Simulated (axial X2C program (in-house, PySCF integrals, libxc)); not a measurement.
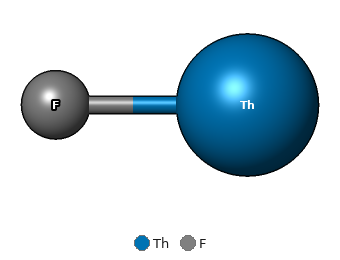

The molecule at the reference distance of 2.020 Å.

# Relativistic diatomic calculation, with input and output: ThF

ThF, single determinant with Ω = 3/2. The distance is the PBE0 minimum at charge 0. Computed at this level: expectation values, HF and Kohn-Sham, two-component X2C with atomic mean-field Coulomb and Gaunt terms, Th dyall-cv3z, F dyall-av3z (cores contracted) (axial X2C program (in-house, PySCF integrals, libxc)).

### The input
```
{"zs": [90, 9], "q": 0, "bas": ["dyall-cv3z", "dyall-av3z"], "r0": 2.39, "levels": ["PBE0", "HF", "PBE50", "PBE", "B3LYP"], "nst": 2}
```

The line is the task of a batch: nuclear charges, charge, bases, the levels to run, a first guess of the distance and further settings. This report covers the levels named above. The log is that of the reference distance, started from orbitals converged before.

Hardware: 1 thread of Arm Neoverse N1, 98 GiB of memory available, shared host.

Launched within a batch (the task file carries these settings):
```bash
python <driver script> task.json out
```

### Log
```
two-component X2C + atomic mean field  PBE0
basis functions 281  fitting functions 1215  grid points 5078
iter        total energy     max residual
   1     -26579.472435344     6.00e-05
   2     -26579.472435347     5.04e-06
converged
one-electron -36486.57782466  Coulomb 10199.85674663  exact exchange -117.29026657  xc functional -359.43568795  nuclear repulsion 212.19482220  atomic mean-field constant -28.22022500
```

### Expectation values by level of theory

```
                                             quantity    PBE0       HF   PBE50     PBE   B3LYP
effective field for an electron dipole moment (GV/cm)   −43.9     −226    −100   −20.3   −23.3
           field gradient at the first nucleus (a.u.)   −4.07    −5.77   −5.09   −3.67   −3.94
          field gradient at the second nucleus (a.u.)  0.0526  −0.0203  0.0596  0.0284  0.0164
                           A∥/gI, first nucleus (MHz)     340    −1630   −60.1     512     434
                          A∥/gI, second nucleus (MHz)    6.42     6.92    7.05    5.76    4.94
```

Each column comes from one determinant, in a basis with contracted cores. The levels disagree widely: the effective field runs from −226 to −20.3 GV/cm and A∥/gI at the first nucleus runs from −1630 to 512 MHz. They may not all have settled in the same state, and these values aren't reliable properties of the molecule.

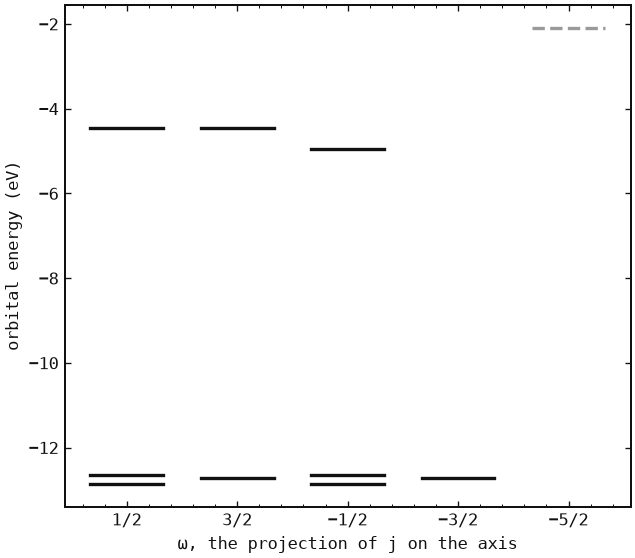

Orbital energies (PBE0) near the frontier at 2.02 Å, filled (solid) and empty (dashed). The highest filled spinor (1/2; 77 % Th s, 7 % Th p) lies at −4.46 eV, the lowest empty one (−5/2; 98 % Th d) at −2.09 eV.

### Summary

```
   quantity                                            value
    outcome  converged; the levels of theory disagree widely
  wall time                                             19 s
peak memory                                         0.54 GiB
```
